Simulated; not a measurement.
# The stack of 2H-WSSe under Sc2CCl2 MXene, shifted by a third of the diagonal between two gates

Wanted: Fermi level and gate voltage of the stack of 2H-WSSe under Sc2CCl2 MXene, shifted by a third of the diagonal as it is charged.

Method: plane-wave DFT, PBE-D3(BJ), built-in PAW.

## (1) The starting structure

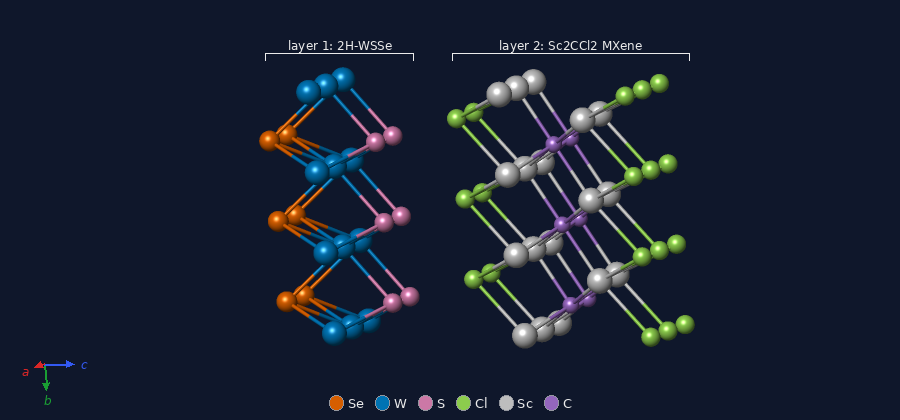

Start, viewed from the side, with the c axis across the page; selenium orange, tungsten blue, sulfur pink, chlorine green, scandium light grey, carbon purple. 2×3×1 cells are drawn. Bonds to atoms that aren't drawn are left out. Some periodic images of atoms are drawn too.

The cell holds 8 atoms: 1 Se, 1 W, 1 S, 2 Cl, 2 Sc and 1 C. Cell: a = 3.238 Å, b = 3.238 Å, c = 56.384 Å, α = 90.0°, β = 90.0°, γ = 120.0°. Regions: layer 1: 2H-WSSe, 3 atoms (1 Se, 1 W and 1 S); layer 2: Sc2CCl2 MXene, 5 atoms (2 Cl, 2 Sc and 1 C). Vacuum lies along c.

## (2) Relaxation

The starting cell is a guess, so the in-plane lattice and the atoms are relaxed first, with the slab cut off from its images along the normal.

File input.yaml:

```yaml
crystal:
  lattice:
    - [3.23804, 0.0, 0.0]
    - [-1.61902, 2.8042248985, 0.0]
    - [0.0, 0.0, 56.3839390681]
  atoms:
    - { symbol: Se, position: [0.3333333333, 0.6666666667, 0.3875217014] }
    - { symbol: W, position: [0.0, 0.0, 0.4214093646] }
    - { symbol: S, position: [0.3333333333, 0.6666666667, 0.4514550283] }
    - { symbol: Cl, position: [0.6666666667, 0.3333333333, 0.5055484466] }
    - { symbol: Sc, position: [0.0, 0.0, 0.5364373476] }
    - { symbol: C, position: [0.3333333333, 0.6666666667, 0.5590133726] }
    - { symbol: Sc, position: [0.6666666667, 0.3333333333, 0.5815893976] }
    - { symbol: Cl, position: [0.0, 0.0, 0.6124782986] }
  periodic: [true, true, false]
kpoints:
  mp_grid: { grid: [12, 12, 1] }
hamiltonian:
  xc: pbe
  dispersion: d3bj
scf:
  occupations: { method: fermi_dirac, width: 0.05 }
  convergence: { dr2_threshold: 1.0e-09 }
relax:
  f_tol: 0.004
  max_steps: 90
  cell: {}
output:
  write_potential: true
  write_density: true
  volumetric_format: npy
```

The run is started by

```
$ dft run input.yaml --threads 4 --pin off --max-ram 12288MiB --backend cpu --events-out ev --progress --plain --runs-dir out
```

Numbers of over 12 decimals in the logs are rounded to 6 here.

The log of the run:

```text
Warning: relax.cell: scf.convergence.dr2_threshold = 1e-9 eV is looser than the 1.5547230696e-10 eV advised for a relaxation that steers and ends on the stress (1e-10 eV for each atom of the cell: 8, times the square of relax.cell.stress_2d_tol = 0.05 N/m over 22.7 Å (the atoms' height at the walk's start and 5 Å past either face), 2.204e-2 GPa, over a crystal's default 0.05). What an SCF threshold leaves in a stress goes as its square root, and in the free energy as the threshold itself, and one threshold admits the most on a small cell: [figures from the program's tests cut] Set scf.convergence.dr2_threshold to 1.5547230696e-10 eV or tighter. [rest of the remark cut]
Engine: dft, aarch64-unknown-linux-gnu
Pseudopotentials: kind: paw
Pseudopotential: Se, paw, valence charge 16, recommended cutoff 420 eV (normal), Se.paw
Pseudopotential: W, paw, valence charge 14, recommended cutoff 420 eV (normal), W.paw
Pseudopotential: S, paw, valence charge 6, recommended cutoff 420 eV (normal), S.paw
Pseudopotential: Cl, paw, valence charge 7, recommended cutoff 420 eV (normal), Cl.paw
Pseudopotential: Sc, paw, valence charge 11, recommended cutoff 420 eV (normal), Sc.paw
Pseudopotential: C, paw, valence charge 4, recommended cutoff 420 eV (normal), C.paw
Functional definition: PBE
  parameter kappa = 0.804
  parameter beta = 0.066725
  exchange = pbe_x(kappa = kappa, mu = beta*pi^2/3)
  correlation = pbe_c(beta = beta)
Crystal: 8 atoms, lattice volume = 511.977 Å³
Basis set: ecut = 420 eV, 10209 PW (Γ), exchange–correlation on 48×48×768 points (8 copies of the dense FFT grid, shifted against one another)
Bands: 46, of which v1, the nominal top of the filled ones, is band 38 counted from 1 (37 counted from 0)
Symmetry: 6 space group operations
Space group: P3m1 (ITA 156), of the structure as read, at distance tolerance 8.0e-5 Å
k-points: 19 of 144 (time reversal used)
Non-local potential: Se, projectors of the file, l = 0: 2, l = 1: 2, l = 2: 3, l = 3: 1
Non-local potential: W, projectors of the file, l = 0: 3, l = 1: 2, l = 2: 2, l = 3: 1
Non-local potential: S, projectors of the file, l = 0: 2, l = 1: 2, l = 2: 2
Non-local potential: Cl, projectors of the file, l = 0: 2, l = 1: 2, l = 2: 2
Non-local potential: Sc, projectors of the file, l = 0: 3, l = 1: 2, l = 2: 3, l = 3: 1
Non-local potential: C, projectors of the file, l = 0: 2, l = 1: 2, l = 2: 1
PAW form: soft (Blöchl's): semilocal exchange-correlation on the pseudo side does not see the compensation charge
PAW one-centre angular grid: Se, 590 points (default); XC on 64 Gauss nodes
PAW one-centre angular grid: W, 590 points (default); XC on 64 Gauss nodes
PAW one-centre angular grid: S, 110 points (default); XC on 64 Gauss nodes
PAW one-centre angular grid: Cl, 110 points (default); XC on 64 Gauss nodes
PAW one-centre angular grid: Sc, 590 points (default); XC on 64 Gauss nodes
PAW one-centre angular grid: C, 110 points (default); XC on 64 Gauss nodes
Initial density: superposition of atomic densities (neutral atoms: chi_scale 0, normalization atom), corrected by the library's trained network
Initial wavefunctions: pseudopotential atomic-orbital guess
Functional: x = pbe(κ = 0.804, μ = 0.219515), c = pbe(β = 0.066725)
SCF iter   1: F=—  HF=-23448.966407 eV  |F-HF|=—  |Δ(HF+E_count)|=         —  Δρ=2.94e-3  dr2=3.56e-1  ethr=1.77e-3  ⟨swp⟩=11.6  Hψ=4970  notcnv=0  defer=2
preconditioner: auto → Resta (q_TF=auto, 1.985 Å⁻¹)  ε∞=2.7  [insulator: Δε(μ)=0.434 eV  Ē_g=8.183 eV  σ=0.050 eV  W_gap=0.97  n_scr=34 (ndim 8)  ℏωp=10.6 eV  f_vac=0.711  D(μ)=0.03/eV (n_scr^D=0)  ε∞_Penn≈2.7  vacuum switching on, ρ_ref=4.9e-3 e/Å³]
SCF iter   2: F=—  HF=-23449.019560 eV  |F-HF|=—  |Δ(HF+E_count)|=   5.32e-2  Δρ=4.19e-3  dr2=1.30e0  ethr=4.69e-4  ⟨swp⟩=4.7  Hψ=1823  notcnv=0  defer=38  recentre
preconditioner: auto → LDOS  [metal: Δε(μ)=0.042 eV  Ē_g=8.250 eV  σ=0.050 eV  W_gap=0.20  n_scr=34 (ndim 8)  ℏωp=10.6 eV  f_vac=0.711  D(μ)=0.72/eV (n_scr^D=8)  β→1.0]
SCF iter   3: F=—  HF=-23448.946138 eV  |F-HF|=—  |Δ(HF+E_count)|=   7.34e-2  Δρ=1.65e-3  dr2=8.34e-2  ethr=4.69e-4  ⟨swp⟩=4.7  Hψ=1653  notcnv=0  defer=36
SCF iter   4: F=—  HF=-23448.943691 eV  |F-HF|=—  |Δ(HF+E_count)|=   2.45e-3  Δρ=6.10e-4  dr2=3.46e-3  ethr=1.10e-4  ⟨swp⟩=3.3  Hψ=1451  notcnv=0  defer=32
SCF iter   5: F=—  HF=-23448.944199 eV  |F-HF|=—  |Δ(HF+E_count)|=   5.08e-4  Δρ=3.06e-4  dr2=1.43e-3  ethr=4.56e-6  ⟨swp⟩=3.4  Hψ=1751  notcnv=0  defer=32
SCF iter   6: F=—  HF=-23448.944213 eV  |F-HF|=—  |Δ(HF+E_count)|=   1.40e-5  Δρ=1.23e-4  dr2=1.08e-4  ethr=1.88e-6  ⟨swp⟩=2.6  Hψ=1277  notcnv=0  defer=32
SCF iter   7: F=—  HF=-23448.944252 eV  |F-HF|=—  |Δ(HF+E_count)|=   3.95e-5  Δρ=4.96e-5  dr2=1.82e-5  ethr=1.42e-7  ⟨swp⟩=3.3  Hψ=1794  notcnv=0  defer=32
SCF iter   8: F=—  HF=-23448.944218 eV  |F-HF|=—  |Δ(HF+E_count)|=   3.43e-5  Δρ=1.94e-5  dr2=1.51e-6  ethr=2.40e-8  ⟨swp⟩=2.8  Hψ=1456  notcnv=0  defer=32
SCF iter   9: F=—  HF=-23448.944236 eV  |F-HF|=—  |Δ(HF+E_count)|=   1.78e-5  Δρ=6.68e-6  dr2=4.72e-7  ethr=1.98e-9  ⟨swp⟩=3.4  Hψ=1786  notcnv=0  defer=32
SCF iter  10: F=—  HF=-23448.944236 eV  |F-HF|=—  |Δ(HF+E_count)|=   1.19e-7  Δρ=2.37e-6  dr2=5.94e-8  ethr=6.21e-10  ⟨swp⟩=2.8  Hψ=1383  notcnv=0  defer=32
SCF iter  11: F=—  HF=-23448.944236 eV  |F-HF|=—  |Δ(HF+E_count)|=   5.03e-8  Δρ=9.25e-7  dr2=2.06e-8  ethr=7.81e-11  ⟨swp⟩=3.3  Hψ=1696  notcnv=0  defer=32
SCF iter  12: F=—  HF=-23448.944236 eV  |F-HF|=—  |Δ(HF+E_count)|=   1.89e-8  Δρ=3.26e-7  dr2=7.31e-9  ethr=2.71e-11  ⟨swp⟩=2.2  Hψ=1264  notcnv=0  defer=32
SCF iter  13: F=—  HF=-23448.944236 eV  |F-HF|=—  |Δ(HF+E_count)|=   3.77e-9  Δρ=1.90e-7  dr2=3.11e-9  ethr=9.62e-12  ⟨swp⟩=2.5  Hψ=1177  notcnv=0  defer=32
SCF iter  14: F=-23448.944236 eV  HF=-23448.944236 eV  |F-HF|=2.35e-9  |Δ(HF+E_count)|=   1.33e-9  Δρ=1.53e-7  dr2=8.72e-10  ethr=1.32e-12  ⟨swp⟩=10.2  Hψ=6764  notcnv=0
SCF 1 converged in 14 iterations: F = -23448.944236 eV  dr2 = 8.72e-10
  greatest PAW one-centre occupation: 1.000 electrons in one spin orbital (limit 2), on the Se atom at site 0 (counted from 0), in its partial waves of l = 2
relax step   1: F+E_penalty+E_count = -23448.94423608 eV  Δ(F+E_penalty+E_count) = +0.000e0 eV  max|allowed force component| = 2.662e0 eV/Å  Δτ_max = 0.0000 Å  P = +5.150 N/m  Ω = 511.977 Å³  fix = [c, alpha, beta]  reactions: c +0.000 N/m  (14 SCF iters, accepted)
Crystal: 8 atoms, lattice volume = 518.704 Å³
Basis set: ecut = 420 eV, 10305 PW (Γ), exchange–correlation on 48×48×768 points (8 copies of the dense FFT grid, shifted against one another)
[...]
SCF 3 converged in 13 iterations: F = -23449.593334 eV  dr2 = 5.64e-10
relax step   3: F+E_penalty+E_count = -23449.59333359 eV  Δ(F+E_penalty+E_count) = -7.944e-2 eV  max|allowed force component| = 5.921e-1 eV/Å  Δτ_max = 0.1934 Å  P = -1.578 N/m  Ω = 548.203 Å³  energy of the carried Pulay correction = -3.154e-3 eV  fix = [c, alpha, beta]  reactions: c -0.000 N/m  (13 SCF iters, accepted)
[...]
relax step   4: F+E_penalty+E_count = -23449.61243517 eV  Δ(F+E_penalty+E_count) = -1.910e-2 eV  max|allowed force component| = 5.167e-1 eV/Å  Δτ_max = 0.1477 Å  P = -1.855 N/m  Ω = 546.423 Å³  energy of the carried Pulay correction = -3.004e-3 eV  fix = [c, alpha, beta]  reactions: c -0.000 N/m  (15 SCF iters, accepted)
[...]
relax step   5: F+E_penalty+E_count = -23449.63295739 eV  Δ(F+E_penalty+E_count) = -2.052e-2 eV  max|allowed force component| = 3.699e-2 eV/Å  Δτ_max = 0.0739 Å  P = -0.332 N/m  Ω = 542.479 Å³  energy of the carried Pulay correction = -2.670e-3 eV  fix = [c, alpha, beta]  reactions: c -0.000 N/m  (14 SCF iters, accepted)
[...]
relax step   6: F+E_penalty+E_count = -23449.63339730 eV  Δ(F+E_penalty+E_count) = -4.399e-4 eV  max|allowed force component| = 2.671e-2 eV/Å  Δτ_max = 0.0326 Å  P = -0.018 N/m  Ω = 541.755 Å³  energy of the carried Pulay correction = -2.609e-3 eV  fix = [c, alpha, beta]  reactions: c -0.000 N/m  (13 SCF iters, accepted)
[...]
relax step   7: F+E_penalty+E_count = -23449.63348907 eV  Δ(F+E_penalty+E_count) = -9.177e-5 eV  max|allowed force component| = 3.086e-3 eV/Å  Δτ_max = 0.0107 Å  P = -0.000 N/m  Ω = 541.647 Å³  energy of the carried Pulay correction = -2.600e-3 eV  fix = [c, alpha, beta]  reactions: c -0.000 N/m  (12 SCF iters, accepted)
Initial wavefunctions: pseudopotential atomic-orbital guess (no wavefunctions were taken with the density)
iter 1 solved again at ethr=1.11e-7 eV; its pass at ethr=3.10e-3 eV (dr2=8.47e-5 eV) is discarded
SCF iter   1: F=—  HF=-23449.629475 eV  |F-HF|=—  |Δ(HF+E_count)|=         —  Δρ=2.16e-4  dr2=9.90e-6  ethr=1.11e-7  ⟨swp⟩=6.6  Hψ=9276  notcnv=0
preconditioner: auto → LDOS  [insulator: Δε(μ)=0.319 eV  Ē_g=8.427 eV  σ=0.050 eV  W_gap=0.92  n_scr=34 (ndim 8)  ℏωp=10.3 eV  f_vac=0.723  D(μ)=0.06/eV (n_scr^D=2)  ε∞_Penn≈2.5  β→1.0]
SCF iter   2: F=—  HF=-23449.636726 eV  |F-HF|=—  |Δ(HF+E_count)|=   7.25e-3  Δρ=3.89e-5  dr2=1.37e-5  ethr=1.30e-8  ⟨swp⟩=4.1  Hψ=2167  notcnv=0
SCF iter   3: F=—  HF=-23449.636728 eV  |F-HF|=—  |Δ(HF+E_count)|=   2.11e-6  Δρ=3.85e-5  dr2=1.75e-5  ethr=1.30e-8  ⟨swp⟩=3.1  Hψ=1672  notcnv=0
SCF iter   4: F=—  HF=-23449.636720 eV  |F-HF|=—  |Δ(HF+E_count)|=   8.02e-6  Δρ=1.66e-5  dr2=4.77e-6  ethr=1.30e-8  ⟨swp⟩=2.6  Hψ=1331  notcnv=0
SCF iter   5: F=—  HF=-23449.636736 eV  |F-HF|=—  |Δ(HF+E_count)|=   1.67e-5  Δρ=3.91e-6  dr2=2.00e-7  ethr=6.28e-9  ⟨swp⟩=2.9  Hψ=1350  notcnv=0
SCF iter   6: F=—  HF=-23449.636738 eV  |F-HF|=—  |Δ(HF+E_count)|=   1.47e-6  Δρ=1.53e-6  dr2=4.64e-8  ethr=2.63e-10  ⟨swp⟩=3.6  Hψ=1769  notcnv=0
SCF iter   7: F=—  HF=-23449.636738 eV  |F-HF|=—  |Δ(HF+E_count)|=   6.98e-7  Δρ=6.21e-7  dr2=4.58e-9  ethr=6.11e-11  ⟨swp⟩=3.0  Hψ=1437  notcnv=0
SCF iter   8: F=-23449.636738 eV  HF=-23449.636738 eV  |F-HF|=1.18e-8  |Δ(HF+E_count)|=   5.42e-9  Δρ=2.22e-7  dr2=4.27e-10  ethr=1.32e-12  ⟨swp⟩=14.6  Hψ=8355  notcnv=0
SCF 8 converged in 8 iterations: F = -23449.636738 eV  dr2 = 4.27e-10
relax step   8: F+E_penalty+E_count = -23449.63673849 eV  Δ(F+E_penalty+E_count) = -3.249e-3 eV  max|allowed force component| = 3.107e-3 eV/Å  Δτ_max = 0.0000 Å  P = +0.037 N/m  Ω = 541.647 Å³  fix = [c, alpha, beta]  reactions: c +0.000 N/m  stress off target by 3.72e-2 N/m on what of the cell is left free  SCF on the basis re-selected at this cell (its energy is not comparable with the rows above)  (8 SCF iters)
basis re-selected at this cell: Δ(F+E_penalty+E_count) = -3.249e-3 eV, ΔP = +0.037 N/m vs the last step (what re-selecting the basis moved, of the pressure what is left beyond the Pulay correction that the steps carried, after the strain that the cell walked since its last selection, with what the two solves' SCF thresholds leave and, on support functions, any second-order correction that the steps lacked; it is no m [...]
WARN: The output density's exchange-correlation potential varies sharply where the density is thin. Do not read a vacuum level from v_tot or v_xc, or from such a field of the output density. On a cell that repeats whose density bears no net charge and no dipole along the vacuum's axis use v_es (v_loc + v_h of the components); under efield.dipole_correction with no amplitude use v_es + v_field, which holds any externa [...]
SCF converged after 8 iterations
Free energy (F): -23449.636738 eV
Harris-Foulkes:  -23449.636738 eV  (|F-HF|=1.18e-8)
Internal energy: -23449.636017 eV  (E = F + TS)
E sigma→0 (E₀):  -23449.636378 eV
Entropy (-TS):   -0.000721 eV (-0.090 meV/atom)
Fermi energy:    -5.010079 eV
--- Per-component energies (eV) ---
  E_band       = -2008.969695
  E_kinetic    = 1615.404243
  E_local      = -503830.013984  (includes V_loc(G=0)·N_el)
  E_nonlocal   = -320.989216
  E_hartree    = 250830.393278
  E_xc         = -943.979930
  E_vxc        = -992.785502  (∫ρ·V_xc dr)
  E_paw        = -14401.378829  (= ΣΔE_a)
  E_vpaw       = -141.371234  (= ΣTr[D̂ρ^β])
  E_aug_tail   = -0.000448  (compensation charges beyond the density's cutoff)
  E_ewald      = 243603.435135
  E_disp       = -2.506266  (pairwise vdW)
  E_smearing   = -0.000721  (= −TS)
  E_closure    = -0.000000  (closes the sum)
  Σ components = -23449.636738   (vs F -23449.636738, Δ=0.00e0)
--- Forces (eV/Å), atoms counted from 1 ---
  atom   1  Se     0.00000000    -0.00000000    -0.00104997
  atom   2  W      0.00000000     0.00000000     0.00238714
  atom   3  S      0.00000000     0.00000000    -0.00089293
  atom   4  Cl     0.00000000     0.00000000     0.00156767
  atom   5  Sc    -0.00000000    -0.00000000    -0.00090116
  atom   6  C      0.00000000    -0.00000000    -0.00310814
  atom   7  Sc     0.00000000     0.00000000     0.00254299
  atom   8  Cl     0.00000000    -0.00000000    -0.00055526
  max |Σ_I F_I| component: 9.66e-6 eV/Å
--- 2D stress c σ (N/m, compression-positive) ---
        0.037239      -0.000000      -0.000000
       -0.000000       0.037239      -0.000000
       -0.000000      -0.000000       0.000000
  P = ½ c Tr σ = 0.0372 N/m
--- Band table (eV; the first three rows and the last of 19) ---
  k-point 0: bands = [... 34 lower, -6.6751, -5.5373, -5.5373, -5.1500, -2.9435, -2.9435, -2.9393, -2.7560, ... 4 higher]
  k-point 1: bands = [... 34 lower, -6.6130, -5.7988, -5.5996, -5.2516, -3.1232, -2.9198, -2.8577, -2.8244, ... 4 higher]
  k-point 2: bands = [... 34 lower, -6.5959, -6.2842, -5.7192, -5.6112, -3.5557, -3.2619, -2.8690, -2.8243, ... 4 higher]
  k-point 18: bands = [... 34 lower, -7.1921, -7.1904, -6.3016, -5.5315, -4.1315, -2.5631, -2.2971, -2.0791, ... 4 higher]
  the weakly bound empty levels are not read free of the cell's end (no_gap_told)
--- Relaxed structure (7 steps of the walk, 7 accepted, 1 SCFs on fresh bases) ---
  F+E_penalty+E_count = -23449.63673849 eV   max|allowed force component| = 3.107e-3 eV/Å   (the final SCF, on the basis selected at the relaxed cell)
  cell:  # Å, volume = 541.6468 Å³
    - [3.330543, 0, 0]
    - [-1.665272, 2.884335, 0]
    - [0, 0, 56.3839390681]
  atoms:
    - { symbol: Se, position: [0.333333, 0.666667, 0.395039] }
    - { symbol: W, position: [-1.4104768534946122e-17, -3.2381504885438916e-17, 0.424823] }
    - { symbol: S, position: [0.333333, 0.666667, 0.451432] }
    - { symbol: Cl, position: [0.666667, 0.333333, 0.504856] }
    - { symbol: Sc, position: [-2.0554037010005516e-17, -3.238150488543894e-17, 0.534846] }
    - { symbol: C, position: [0.333333, 0.666667, 0.556805] }
    - { symbol: Sc, position: [0.666667, 0.333333, 0.578772] }
    - { symbol: Cl, position: [-2.314050702634889e-17, -3.2381504885438934e-17, 0.608881] }
```

Wall time 2.5 min (4 threads of Arm Neoverse V1, shared host); peak memory 1.2 GiB; 9.6 min of CPU time.

Step by step:

```
step  energy less that of the first step (eV)  largest force component (eV/Å)  volume (Å³)
   1                                   0.0000                          2.6622       511.98
   2                                  -0.5697                          0.7033       518.70
   3                                  -0.6491                          0.5921       548.20
   4                                  -0.6682                          0.5167       546.42
   5                                  -0.6887                          0.0370       542.48
   6                                  -0.6892                          0.0267       541.76
   7                                  -0.6893                          0.0031       541.65
  8*                                  -0.6925                          0.0031       541.65
```

Relaxation steps marked * repeat the geometry before them on a plane-wave basis chosen anew for their cell, so energy and pressure can jump there.

Forces are held to the 6 operations that the run works with; a distortion that breaks them can't arise in this run.

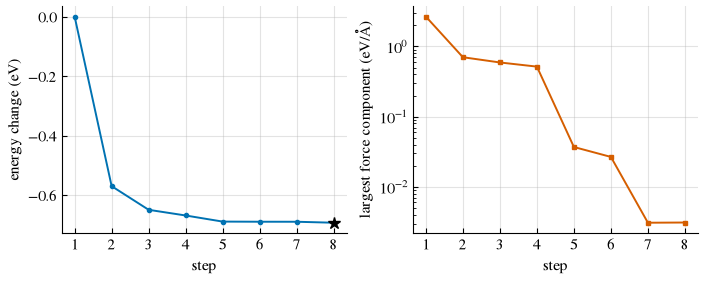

Energy and largest force along the relaxation. Stars mark steps on a basis chosen anew.

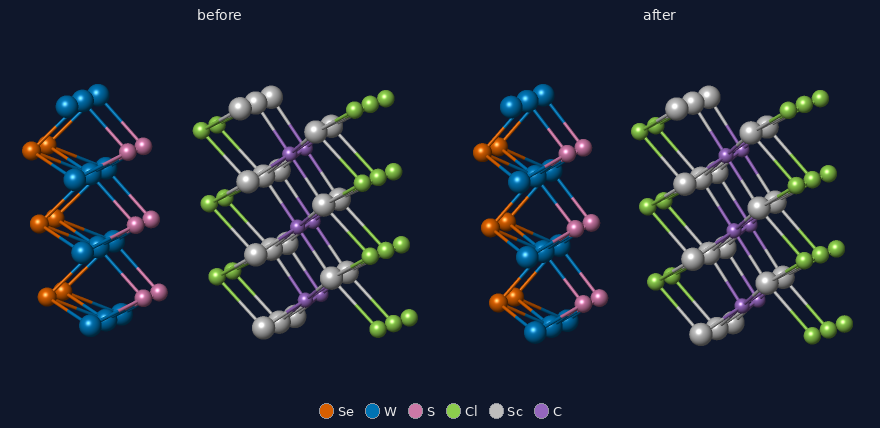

Before and after, at one scale. Bonds to atoms that aren't drawn are left out.

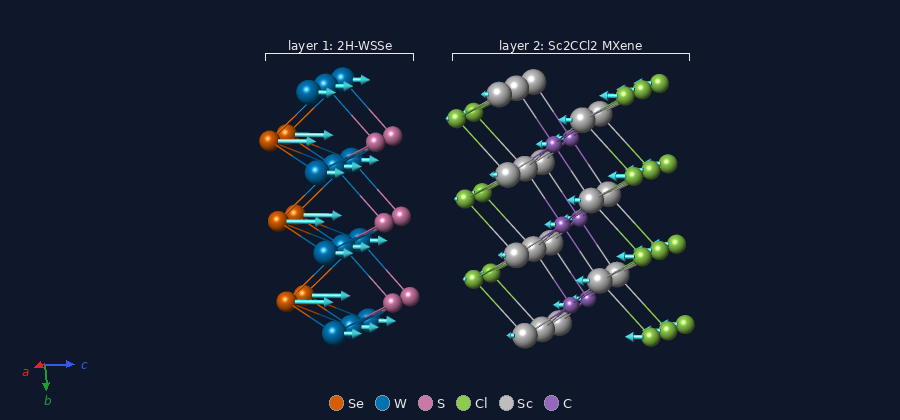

Displacements in the relaxation, exaggerated, measured against the changing cell; the longest in the cell stands for 0.42 Å. Bonds to atoms that aren't drawn are left out. 2×3×1 cells are drawn. Some periodic images of atoms are drawn too.

```
cell as run  before  after  change
      a (Å)   3.238  3.331  +2.9 %
      b (Å)   3.238  3.331  +2.9 %
```

The atoms that moved most (Å, along periodic axes as changes of fractional coordinates times the final cell, across vacuum about the mean position):

```
atom     dx     dy      dz  length
 Se1  0.000  0.000   0.424   0.424
 Cl8  0.000  0.000  -0.203   0.203
  W2  0.000  0.000   0.192   0.192
 Sc7  0.000  0.000  -0.159   0.159
  C6  0.000  0.000  -0.125   0.125
 Sc5  0.000  0.000  -0.090   0.090
 Cl4  0.000  0.000  -0.039   0.039
```

Numbers from this step:

| Property | Result |
| --- | --- |
| energy at zero smearing | -23449.6364 eV |

The lattice constant a goes from 3.238 to 3.331 Å.

[end of part 1 of 3]

[Logs are printed without paths, hosts, clocks, repeated set-up lines and the standing remarks that a program may print on its own settings, such as how far it seeks lower states.]

[Hosts, paths, dates, database ids (printed as entryN), source tags and the programs' standing remarks are cut or masked in the printed files.]

[Maps of the electrostatic potential energy from the program leave out the sawtooth potential of an applied field or a dipole correction, so their vacuum need not be flat; planar profiles and work functions include it.]
